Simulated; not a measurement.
# I(V) of Ag(111) + 1 ML C (hollow) / vacuum / Ag(111)

Aim: the current through Ag(111) + 1 ML C (hollow) / vacuum / Ag(111) against voltage, with the density solved under bias.

Calculated with an electronic-structure code; plane-wave DFT, PBE, PAW files; relaxation of a short slab with its outermost layers held, in the first sound run; inputs show where later runs differ.

## 1. Starting point

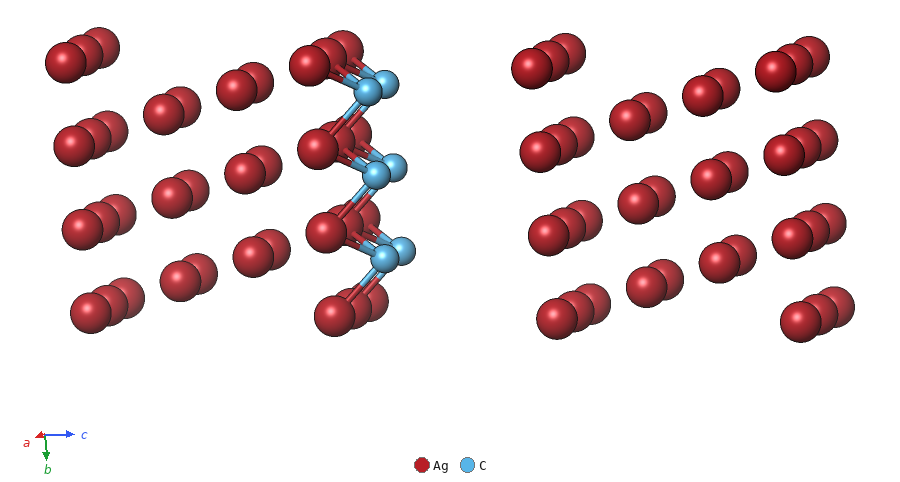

Start, viewed from the side, with the c axis across the page; silver red, carbon blue. 2×3×1 cells are drawn. Bonds to atoms that aren't drawn are left out. Some periodic images of atoms are drawn too.

The cell holds 9 atoms: 8 Ag and 1 C. Its edges and angles: a = 2.889 Å, b = 2.889 Å, c = 35.612 Å, α = 90.0°, β = 90.0°, γ = 120.0°. It derives from Ag. Vacuum lies along c.

Coordinates:

```cif
data_structure
_symmetry_space_group_name_H-M 'P 1'
_symmetry_Int_Tables_number 1
_cell_length_a 2.8894
_cell_length_b 2.8894
_cell_length_c 35.6117
_cell_angle_alpha 90.000
_cell_angle_beta 90.000
_cell_angle_gamma 120.000
_cell_volume 257.47
loop_
_atom_site_label
_atom_site_type_symbol
_atom_site_fract_x
_atom_site_fract_y
_atom_site_fract_z
_atom_site_occupancy
Ag1 Ag 0.00000 0.00000 0.16848 1
Ag2 Ag 0.33333 0.66667 0.23473 1
Ag3 Ag 0.66667 0.33333 0.30098 1
Ag4 Ag 0.00000 0.00000 0.36722 1
C5 C 0.66667 0.33333 0.40813 1
Ag6 Ag 0.00000 0.00000 0.54853 1
Ag7 Ag 0.33333 0.66667 0.61478 1
Ag8 Ag 0.66667 0.33333 0.68103 1
Ag9 Ag 0.00000 0.00000 0.74727 1
```

## 2. Relaxing the junction's middle

The distances at the junction aren't known in advance. A short slab of four layers a side finds them cheaply; its lowest layers are held, and so are the top ones, which fixes the distance between the electrodes.

input.yaml

```yaml
crystal:
  lattice:
    - [2.8893797293, 0.0, 0.0]
    - [-1.4446898646, 2.5022762467, 0.0]
    - [0.0, 0.0, 35.6117250285]
  atoms:
    - { symbol: Ag, position: [0.0, 0.0, 0.1684838349] }
    - { symbol: Ag, position: [0.3333333333, 0.6666666667, 0.234730799] }
    - { symbol: Ag, position: [0.6666666667, 0.3333333333, 0.3009777631] }
    - { symbol: Ag, position: [0.0, 0.0, 0.3672247272] }
    - { symbol: C, position: [0.6666666667, 0.3333333333, 0.4081301596] }
    - { symbol: Ag, position: [0.0, 0.0, 0.5485333553] }
    - { symbol: Ag, position: [0.3333333333, 0.6666666667, 0.6147803194] }
    - { symbol: Ag, position: [0.6666666667, 0.3333333333, 0.6810272835] }
    - { symbol: Ag, position: [0.0, 0.0, 0.7472742477] }
kpoints:
  mp_grid: { grid: [10, 10, 1] }
hamiltonian:
  xc: pbe
scf:
  occupations: { method: fermi_dirac, width: 0.1 }
relax:
  f_tol: 0.03
  max_steps: 80
  constraints: [{ sites: [0, 1, 8, 7] }]
output:
  write_potential: true
  write_density: true
  volumetric_format: npy
```

Started as:

```console
$ dft run input.yaml --threads 4 --pin off --max-ram 15360MiB --backend cpu --events-out ev --progress --plain --runs-dir out
```

Numbers of over 12 decimals in the logs are rounded to 6 here.

The program printed:

```text
Engine: dft, aarch64-unknown-linux-gnu
Pseudopotentials: kind: paw
Pseudopotential: Ag, paw, valence charge 19, recommended cutoff 420 eV (normal), Ag.paw
Pseudopotential: C, paw, valence charge 4, recommended cutoff 420 eV (normal), C.paw
Functional definition: PBE
  parameter kappa = 0.804
  parameter beta = 0.066725
  exchange = pbe_x(kappa = kappa, mu = beta*pi^2/3)
  correlation = pbe_c(beta = beta)
Crystal: 9 atoms, lattice volume = 257.474 Å³
Basis set: ecut = 420 eV, 5051 PW (Γ), exchange–correlation on 40×40×480 points (8 copies of the dense FFT grid, shifted against one another)
Bands: 94, of which v1, the nominal top of the filled ones, is band 78 counted from 1 (77 counted from 0)
Symmetry: 6 space group operations
Space group: P3m1 (ITA 156), of the structure as read, at distance tolerance 6.4e-5 Å
k-points: 14 of 100 (time reversal used)
Non-local potential: Ag, projectors of the file, l = 0: 3, l = 1: 2, l = 2: 2, l = 3: 1
Non-local potential: C, projectors of the file, l = 0: 2, l = 1: 2, l = 2: 1
PAW form: soft (Blöchl's): semilocal exchange-correlation on the pseudo side does not see the compensation charge
PAW one-centre angular grid: Ag, 590 points (default); XC on 64 Gauss nodes
PAW one-centre angular grid: C, 110 points (default); XC on 64 Gauss nodes
Initial density: superposition of atomic densities (neutral atoms: chi_scale 0, normalization atom), corrected by the library's trained network
Initial wavefunctions: pseudopotential atomic-orbital guess
Functional: x = pbe(κ = 0.804, μ = 0.219515), c = pbe(β = 0.066725)
SCF iter   1: F=—  HF=-60969.729889 eV  |F-HF|=—  |Δ(HF+E_count)|=         —  Δρ=1.70e-2  dr2=4.85e1  ethr=1.77e-3  ⟨swp⟩=6.1  Hψ=5056  notcnv=0  defer=40
preconditioner: auto → LDOS  [metal: Δε(μ)=0.079 eV  Ē_g=9.304 eV  σ=0.100 eV  W_gap=0.19  n_scr=28 (ndim 8)  ℏωp=22.2 eV  f_vac=0.399  D(μ)=2.22/eV (n_scr^D=14)  β→1.0]
SCF iter   2: F=—  HF=-60969.066686 eV  |F-HF|=—  |Δ(HF+E_count)|=   6.63e-1  Δρ=8.51e-3  dr2=1.29e1  ethr=1.77e-3  ⟨swp⟩=2.0  Hψ=1645  notcnv=0  defer=59
SCF iter   3: F=—  HF=-60968.893793 eV  |F-HF|=—  |Δ(HF+E_count)|=   1.73e-1  Δρ=3.39e-3  dr2=5.93e-1  ethr=1.77e-3  ⟨swp⟩=2.0  Hψ=1634  notcnv=0  defer=41
SCF iter   4: F=—  HF=-60968.880541 eV  |F-HF|=—  |Δ(HF+E_count)|=   1.33e-2  Δρ=2.56e-3  dr2=3.48e-1  ethr=3.80e-4  ⟨swp⟩=2.0  Hψ=1383  notcnv=0  defer=43
SCF iter   5: F=—  HF=-60968.875427 eV  |F-HF|=—  |Δ(HF+E_count)|=   5.11e-3  Δρ=1.12e-3  dr2=7.70e-2  ethr=2.23e-4  ⟨swp⟩=1.5  Hψ=1531  notcnv=0  defer=48
SCF iter   6: F=—  HF=-60968.874199 eV  |F-HF|=—  |Δ(HF+E_count)|=   1.23e-3  Δρ=2.49e-4  dr2=4.63e-3  ethr=4.94e-5  ⟨swp⟩=1.0  Hψ=1258  notcnv=0  defer=48
SCF iter   7: F=—  HF=-60968.874458 eV  |F-HF|=—  |Δ(HF+E_count)|=   2.58e-4  Δρ=9.01e-5  dr2=1.61e-4  ethr=2.97e-6  ⟨swp⟩=1.0  Hψ=1276  notcnv=0  defer=48
SCF iter   8: F=—  HF=-60968.874462 eV  |F-HF|=—  |Δ(HF+E_count)|=   4.29e-6  Δρ=3.56e-5  dr2=2.54e-5  ethr=1.03e-7  ⟨swp⟩=1.5  Hψ=1308  notcnv=0  defer=48
SCF iter   9: F=-60968.874458 eV  HF=-60968.874461 eV  |F-HF|=3.31e-6  |Δ(HF+E_count)|=   5.37e-7  Δρ=1.63e-5  dr2=3.41e-6  ethr=1.44e-8  ⟨swp⟩=10.9  Hψ=9720  notcnv=0
SCF 1 converged in 9 iterations: F = -60968.874458 eV  dr2 = 3.41e-6
  greatest PAW one-centre occupation: 1.001 electrons in one spin orbital (limit 2), on the Ag atom at site 3 (counted from 0), in its partial waves of l = 0
relax step   1: F+E_penalty+E_count = -60968.87445812 eV  Δ(F+E_penalty+E_count) = +0.000e0 eV  max|allowed force component| = 3.896e-1 eV/Å  Δτ_max = 0.0000 Å  (9 SCF iters, dr2 threshold 2.25e-5 eV, accepted)
Initial density: handed on by an earlier stage of this run
Initial wavefunctions: those handed on with the density
iter 1 solved again at ethr=5.77e-4 eV; its pass at ethr=3.10e-3 eV (dr2=9.00e-1 eV) is discarded
SCF iter   1: F=—  HF=-60968.955154 eV  |F-HF|=—  |Δ(HF+E_count)|=         —  Δρ=9.36e-3  dr2=8.87e-1  ethr=5.77e-4  ⟨swp⟩=1.0  Hψ=4772  notcnv=0  defer=52
preconditioner: auto → LDOS  [metal: Δε(μ)=0.050 eV  Ē_g=9.249 eV  σ=0.100 eV  W_gap=0.12  n_scr=28 (ndim 8)  ℏωp=22.2 eV  f_vac=0.391  D(μ)=4.99/eV (n_scr^D=20)  β→1.0]
SCF iter   2: F=—  HF=-60968.935920 eV  |F-HF|=—  |Δ(HF+E_count)|=   1.92e-2  Δρ=5.31e-3  dr2=1.92e-1  ethr=5.69e-4  ⟨swp⟩=2.2  Hψ=2299  notcnv=0  defer=52
SCF iter   3: F=—  HF=-60968.908827 eV  |F-HF|=—  |Δ(HF+E_count)|=   2.71e-2  Δρ=1.34e-3  dr2=6.53e-3  ethr=1.23e-4  ⟨swp⟩=2.0  Hψ=2632  notcnv=0  defer=54
SCF iter   4: F=—  HF=-60968.907582 eV  |F-HF|=—  |Δ(HF+E_count)|=   1.25e-3  Δρ=3.72e-4  dr2=1.07e-3  ethr=4.18e-6  ⟨swp⟩=2.9  Hψ=2625  notcnv=0  defer=54
SCF iter   5: F=—  HF=-60968.907504 eV  |F-HF|=—  |Δ(HF+E_count)|=   7.84e-5  Δρ=1.62e-4  dr2=3.16e-4  ethr=6.87e-7  ⟨swp⟩=2.0  Hψ=1822  notcnv=0  defer=54
SCF iter   6: F=—  HF=-60968.907489 eV  |F-HF|=—  |Δ(HF+E_count)|=   1.43e-5  Δρ=4.70e-5  dr2=2.05e-5  ethr=2.03e-7  ⟨swp⟩=1.9  Hψ=1543  notcnv=0  defer=54
SCF iter   7: F=-60968.907486 eV  HF=-60968.907489 eV  |F-HF|=3.01e-6  |Δ(HF+E_count)|=   6.42e-7  Δρ=2.08e-5  dr2=4.07e-6  ethr=6.08e-9  ⟨swp⟩=10.9  Hψ=9870  notcnv=0
SCF 2 converged in 7 iterations: F = -60968.907486 eV  dr2 = 4.07e-6
relax step   2: F+E_penalty+E_count = -60968.90748576 eV  Δ(F+E_penalty+E_count) = -3.303e-2 eV  max|allowed force component| = 1.219e-1 eV/Å  Δτ_max = 0.1930 Å  (7 SCF iters, dr2 threshold 9.49e-6 eV, accepted)
SCF iter   1: F=—  HF=-60968.909428 eV  |F-HF|=—  |Δ(HF+E_count)|=         —  Δρ=6.05e-4  dr2=2.46e-3  ethr=5.50e-5  ⟨swp⟩=3.3  Hψ=2608  notcnv=0  defer=58
preconditioner: auto → LDOS  [metal: Δε(μ)=0.017 eV  Ē_g=9.229 eV  σ=0.100 eV  W_gap=0.04  n_scr=28 (ndim 8)  ℏωp=22.2 eV  f_vac=0.392  D(μ)=5.01/eV (n_scr^D=20)  β→1.0]
SCF iter   2: F=—  HF=-60968.909297 eV  |F-HF|=—  |Δ(HF+E_count)|=   1.32e-4  Δρ=3.61e-4  dr2=9.68e-4  ethr=1.58e-6  ⟨swp⟩=2.0  Hψ=2229  notcnv=0  defer=58
SCF iter   3: F=—  HF=-60968.909227 eV  |F-HF|=—  |Δ(HF+E_count)|=   6.94e-5  Δρ=1.33e-4  dr2=9.49e-5  ethr=6.21e-7  ⟨swp⟩=2.0  Hψ=1973  notcnv=0  defer=58
SCF iter   4: F=—  HF=-60968.909384 eV  |F-HF|=—  |Δ(HF+E_count)|=   1.57e-4  Δρ=4.40e-5  dr2=1.49e-5  ethr=6.09e-8  ⟨swp⟩=2.0  Hψ=1888  notcnv=0  defer=58
SCF iter   5: F=—  HF=-60968.909383 eV  |F-HF|=—  |Δ(HF+E_count)|=   1.23e-6  Δρ=1.49e-5  dr2=2.80e-6  ethr=9.57e-9  ⟨swp⟩=2.0  Hψ=1903  notcnv=0  defer=58
SCF iter   6: F=-60968.909383 eV  HF=-60968.909383 eV  |F-HF|=8.40e-8  |Δ(HF+E_count)|=   5.95e-8  Δρ=4.62e-6  dr2=1.33e-7  ethr=5.95e-10  ⟨swp⟩=10.0  Hψ=9122  notcnv=0
SCF 3 converged in 6 iterations: F = -60968.909383 eV  dr2 = 1.33e-7
relax step   3: F+E_penalty+E_count = -60968.90938283 eV  Δ(F+E_penalty+E_count) = -1.897e-3 eV  max|allowed force component| = 3.329e-2 eV/Å  Δτ_max = 0.0283 Å  (6 SCF iters, dr2 threshold 9.28e-7 eV, accepted)
SCF iter   1: F=—  HF=-60968.909346 eV  |F-HF|=—  |Δ(HF+E_count)|=         —  Δρ=2.47e-4  dr2=2.81e-4  ethr=4.41e-7  ⟨swp⟩=2.9  Hψ=2670  notcnv=0  defer=58
preconditioner: auto → LDOS  [metal: Δε(μ)=0.018 eV  Ē_g=9.232 eV  σ=0.100 eV  W_gap=0.04  n_scr=28 (ndim 8)  ℏωp=22.2 eV  f_vac=0.392  D(μ)=5.02/eV (n_scr^D=20)  β→1.0]
SCF iter   2: F=—  HF=-60968.909302 eV  |F-HF|=—  |Δ(HF+E_count)|=   4.40e-5  Δρ=1.30e-4  dr2=1.02e-4  ethr=1.80e-7  ⟨swp⟩=2.0  Hψ=2496  notcnv=0  defer=58
SCF iter   3: F=—  HF=-60968.909290 eV  |F-HF|=—  |Δ(HF+E_count)|=   1.22e-5  Δρ=7.84e-5  dr2=2.73e-5  ethr=6.57e-8  ⟨swp⟩=2.0  Hψ=2348  notcnv=0  defer=58
SCF iter   4: F=—  HF=-60968.909480 eV  |F-HF|=—  |Δ(HF+E_count)|=   1.90e-4  Δρ=3.01e-5  dr2=3.75e-6  ethr=1.75e-8  ⟨swp⟩=2.2  Hψ=2231  notcnv=0  defer=58
SCF iter   5: F=—  HF=-60968.909479 eV  |F-HF|=—  |Δ(HF+E_count)|=   6.72e-7  Δρ=7.18e-6  dr2=4.32e-7  ethr=2.40e-9  ⟨swp⟩=2.0  Hψ=1910  notcnv=0  defer=58
SCF iter   6: F=-60968.909479 eV  HF=-60968.909479 eV  |F-HF|=1.31e-8  |Δ(HF+E_count)|=   6.73e-9  Δρ=1.89e-6  dr2=1.89e-8  ethr=6.41e-11  ⟨swp⟩=9.5  Hψ=8566  notcnv=0
SCF 4 converged in 6 iterations: F = -60968.909479 eV  dr2 = 1.89e-8
relax step   4: F+E_penalty+E_count = -60968.90947920 eV  Δ(F+E_penalty+E_count) = -9.637e-5 eV  max|allowed force component| = 1.236e-2 eV/Å  Δτ_max = 0.0040 Å  (6 SCF iters, accepted)
NSCF: frozen V_eff on 14 k-points
the band table was solved once a step of the walk had ended and its energy, with any forces and stress, was formed, with the checks that follow a solve (6447 applications of the Hamiltonian). They found nothing against the state; the energy, forces and stress were not computed again (output.eigenvalues in the input reference)
WARN: The output density's exchange-correlation potential varies sharply where the density is thin. Do not read a vacuum level from v_tot or v_xc, or from such a field of the output density. On a cell that repeats whose density bears no net charge and no dipole along the vacuum's axis use v_es (v_loc + v_h of the components); under efield.dipole_correction with no amplitude use v_es + v_field, which holds any externa [...]
SCF converged after 6 iterations
Free energy (F): -60968.909479 eV
Harris-Foulkes:  -60968.909479 eV  (|F-HF|=1.31e-8)
Internal energy: -60968.754020 eV  (E = F + TS)
E sigma→0 (E₀):  -60968.831750 eV
Entropy (-TS):   -0.155459 eV (-17.273 meV/atom)
Fermi energy:    7.491346 eV
--- Per-component energies (eV) ---
  E_band       = -3371.023757
  E_kinetic    = 4293.265493
  E_local      = -203818.759021  (includes V_loc(G=0)·N_el)
  E_nonlocal   = 667.970821
  E_hartree    = 100357.085068
  E_xc         = -1522.321469
  E_vxc        = -1932.252602  (∫ρ·V_xc dr)
  E_paw        = -31312.762937  (= ΣΔE_a)
  E_vpaw       = -3295.411379  (= ΣTr[D̂ρ^β])
  E_aug_tail   = 0.002606  (compensation charges beyond the density's cutoff)
  E_ewald      = 70366.765419
  E_smearing   = -0.155459  (= −TS)
  E_closure    = -0.000000  (closes the sum)
  Σ components = -60968.909479   (vs F -60968.909479, Δ=0.00e0)
--- Forces (eV/Å), atoms counted from 1 ---
  atom   1  Ag     0.00000000     0.00000000    -0.19395974
  atom   2  Ag    -0.00000000     0.00000000     0.23952198
  atom   3  Ag    -0.00000000    -0.00000000    -0.00255334
  atom   4  Ag     0.00000000    -0.00000000     0.01235714
  atom   5  C     -0.00000000    -0.00000000    -0.01100735
  atom   6  Ag     0.00000000     0.00000000     0.00203369
  atom   7  Ag     0.00000000     0.00000000    -0.00122452
  atom   8  Ag     0.00000000    -0.00000000    -0.18458804
  atom   9  Ag    -0.00000000    -0.00000000     0.13941860
  max |Σ_I F_I| component: 1.57e-6 eV/Å
--- Band table (eV; the first three rows and the last of 14) ---
  k-point 0: bands = [... 74 lower, 4.2895, 4.3713, 4.3713, 4.4167, 4.4167, 6.3212, 6.6011, 7.3238, ... 12 higher]
  k-point 1: bands = [... 74 lower, 4.1774, 4.3775, 4.4250, 4.8169, 4.9925, 6.6061, 6.9311, 7.8269, ... 12 higher]
  k-point 2: bands = [... 74 lower, 4.2986, 4.3890, 4.4421, 5.5457, 5.7062, 7.2146, 7.7420, 8.7430, ... 12 higher]
  k-point 13: bands = [... 74 lower, 7.1385, 8.4611, 9.3592, 9.4801, 10.2147, 10.6109, 11.4984, 11.9135, ... 12 higher]
--- Relaxed structure (4 steps of the walk, 4 accepted, 0 SCFs on fresh bases) ---
  F+E_penalty+E_count = -60968.90947920 eV   max|allowed force component| = 1.236e-2 eV/Å
  atoms:
    - { symbol: Ag, position: [-2.8783559898078175e-17, -1.6447748512725933e-17, 0.1684838349] }
    - { symbol: Ag, position: [0.333333, 0.666667, 0.234730799] }
    - { symbol: Ag, position: [0.666667, 0.333333, 0.303125] }
    - { symbol: Ag, position: [-4.1606781684836185e-17, -1.6447748512873857e-17, 0.372847] }
    - { symbol: C, position: [0.666667, 0.333333, 0.413271] }
    - { symbol: Ag, position: [-2.2320558674455866e-17, -1.6447748512651373e-17, 0.545699] }
    - { symbol: Ag, position: [0.333333, 0.666667, 0.613723] }
    - { symbol: Ag, position: [0.666667, 0.333333, 0.6810272835] }
    - { symbol: Ag, position: [-2.8783559898078175e-17, -1.6447748512725933e-17, 0.747274] }
```

Wall time 26 s (4 threads of Arm Neoverse V2, shared host); peak memory 0.89 GiB.

Step by step:

| step | energy less that of the first step (eV) | largest force component (eV/Å) |
| --- | --- | --- |
| 1 | 0.0000 | 0.3896 |
| 2 | -0.0330 | 0.1219 |
| 3 | -0.0349 | 0.0333 |
| 4 | -0.0350 | 0.0124 |

The run keeps the 6 symmetry operations that it works with, so distortions that break them were not tested.

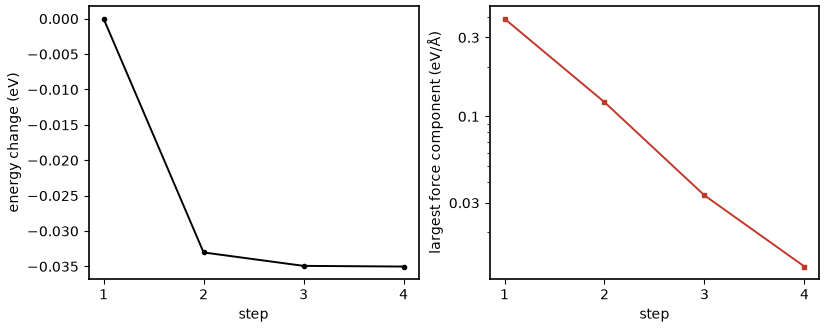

Energy and largest force along the relaxation.

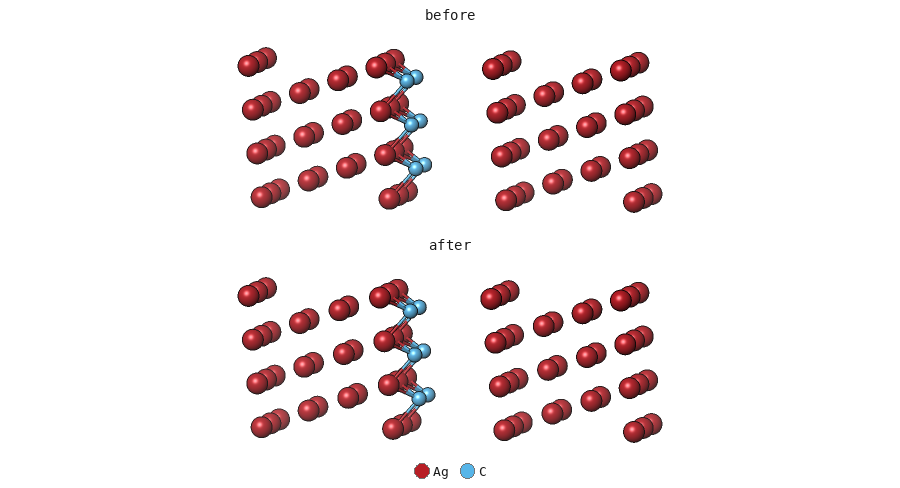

Before and after, at one scale. Bonds to atoms that aren't drawn are left out.

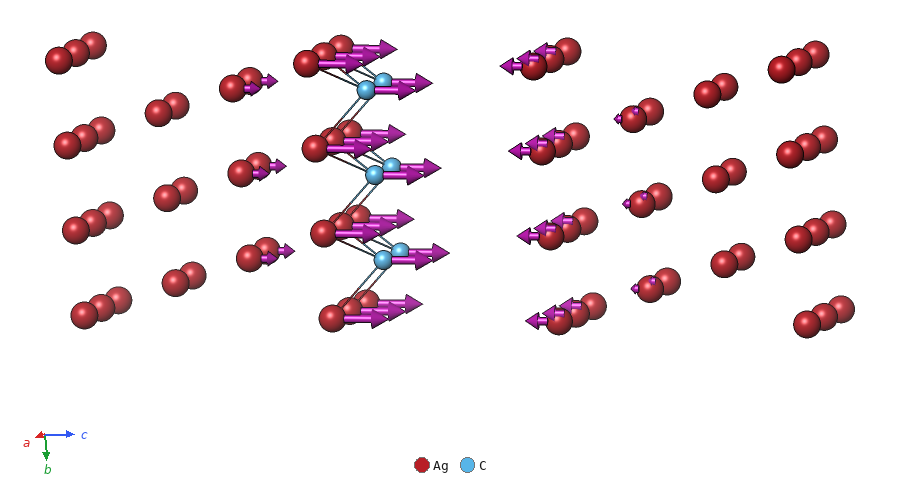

Displacements in the relaxation, exaggerated; the longest in the cell stands for 0.20 Å. Bonds to atoms that aren't drawn are left out. 2×3×1 cells are drawn. Some periodic images of atoms are drawn too.

The atoms that moved most (Å):

| atom | dx | dy | dz | length |
| --- | --- | --- | --- | --- |
| Ag4 | 0.000 | 0.000 | 0.200 | 0.200 |
| C5 | 0.000 | 0.000 | 0.183 | 0.183 |
| Ag6 | 0.000 | 0.000 | -0.101 | 0.101 |
| Ag3 | 0.000 | 0.000 | 0.076 | 0.076 |
| Ag7 | 0.000 | 0.000 | -0.038 | 0.038 |

Numbers from this step:

```yaml
free_energy: -60968.9095 eV
energy_at_zero_smearing: -60968.8317 eV
fermi_energy: 7.491 eV
```

The largest force component on a free atom ends at 0.012 eV/Å, under the tolerance of 0.03, after 4 steps.

[end of part 1 of 2]

[Logs are printed without paths, hosts, clocks, repeated set-up lines and the standing remarks that a program may print on its own settings, such as how far it seeks lower states.]

[Hosts, paths, dates, database ids (printed as entryN), source tags and the programs' standing remarks are cut or masked in the printed files.]
